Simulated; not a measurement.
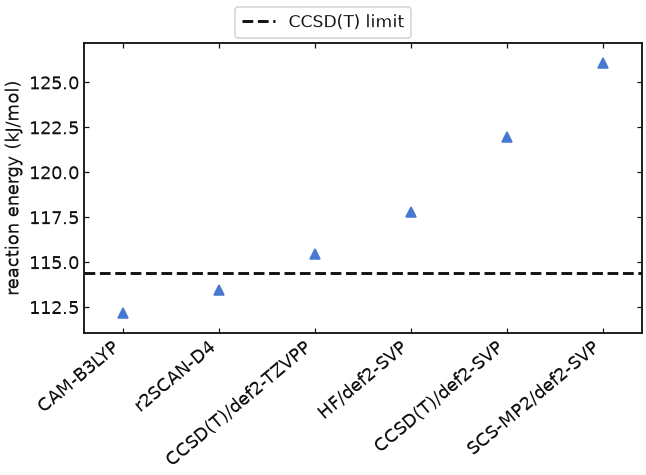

Electronic reaction energy of C₂H₇BS (CB(C)S) + SiH₃F (F[SiH3]) → C₂H₈BFSi (CB(C)[SiH2]F) + H₂S (S) (SMILES in brackets) at several levels (functionals in def2-TZVPP unless a basis is named), isolated molecules at PBE0-D4 triple-zeta geometries, minima by their frequencies, no zero-point or thermal terms. The line is frozen-core CCSD(T) at the basis limit (MP2 extrapolated from triple and quadruple zeta, plus CCSD(T) less MP2 in a smaller set). No dispersion term is added to CAM-B3LYP. The distance of CCSD(T)/def2-TZVPP, HF/def2-SVP, CCSD(T)/def2-SVP and SCS-MP2/def2-SVP to the limit includes basis error.

What range do the values span, the line included?

From 112.2 kJ/mol (CAM-B3LYP) to 126.1 kJ/mol (SCS-MP2/def2-SVP).

Give the values.

```csv
level,kJ/mol,less CCSD(T) limit
CAM-B3LYP,112.2,−2.2
r2SCAN-D4,113.4,−1.0
CCSD(T)/def2-TZVPP,115.4,1.1
HF/def2-SVP,117.8,3.4
CCSD(T)/def2-SVP,122.0,7.6
SCS-MP2/def2-SVP,126.1,11.7
CCSD(T) limit,114.4,0.0
```

Note: one conformer of each flexible molecule.
